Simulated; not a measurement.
# YbBrCl: the cost of one run

Computed with an electronic-structure code (DFT PBE+D3(BJ), scalar-relativistic, plane waves, PAW, unless a step's input says otherwise).

3 further runs of the same task are left out: 3 that didn't finish.

### Step 1. The system as given

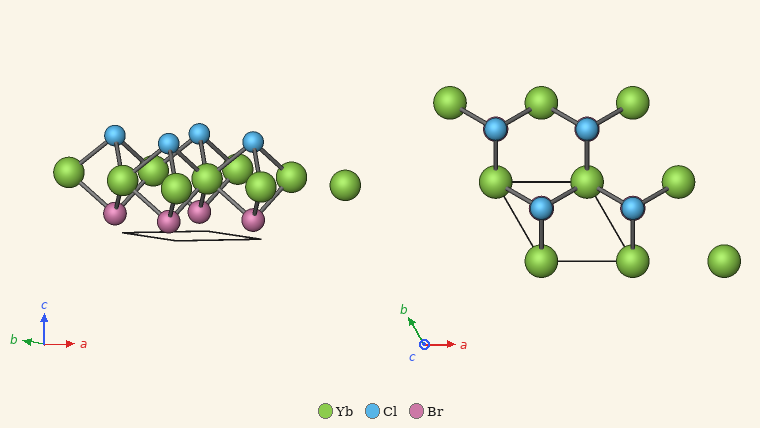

The starting structure, seen from the side (left, normal up) and from above (right) (ytterbium green, chlorine blue, bromine pink; 2×2 surface cells, with atoms on the cell's edges repeated; the outline under the slab is one cell, and the vacuum is left out).

Structure file:

```xyz
3
Lattice="3.8448 0.0000 0.0000 -1.9224 3.3297 0.0000 0.0000 0.0000 32.0000" Properties=species:S:1:pos:R:3 pbc="T T T"
Yb    0.0000    0.0000   16.0000
Cl    0.0000    2.2198   17.7683
Br    0.0000    2.2198   14.2317
```

### Step 2. A first look at the start

Along c the cell is not periodic, so the sheet has no images above or below.

input.yaml

```yaml
crystal:
  lattice:
    - [3.84477984, 0.0, 0.0]
    - [-1.92238992, 3.3296770134, 0.0]
    - [0.0, 0.0, 32.0]
  atoms:
    - { symbol: Yb, position: [0.0, 0.0, 0.5] }
    - { symbol: Cl, position: [0.3333333333, 0.6666666667, 0.5552600412] }
    - { symbol: Br, position: [0.3333333333, 0.6666666667, 0.4447399588] }
  periodic: [true, true, false]
basis:
  ecutwfc: 420
kpoints:
  mp_grid: { grid: [6, 6, 1] }
hamiltonian:
  xc: pbe
  dispersion: d3bj
scf:
  occupations: { method: gaussian, width: 0.1 }
output:
  forces: true
  stress: true
  eigenvalues: true
```

Started as:

```
dft run input.yaml --threads 2 --pin off --max-ram 5632MiB --backend cpu --events-out ev --progress --plain --runs-dir out
```

What time and memory should one allow on 2 threads of Arm Neoverse V1, shared host?

About 4.9 s, with a peak of 0.53 GiB.
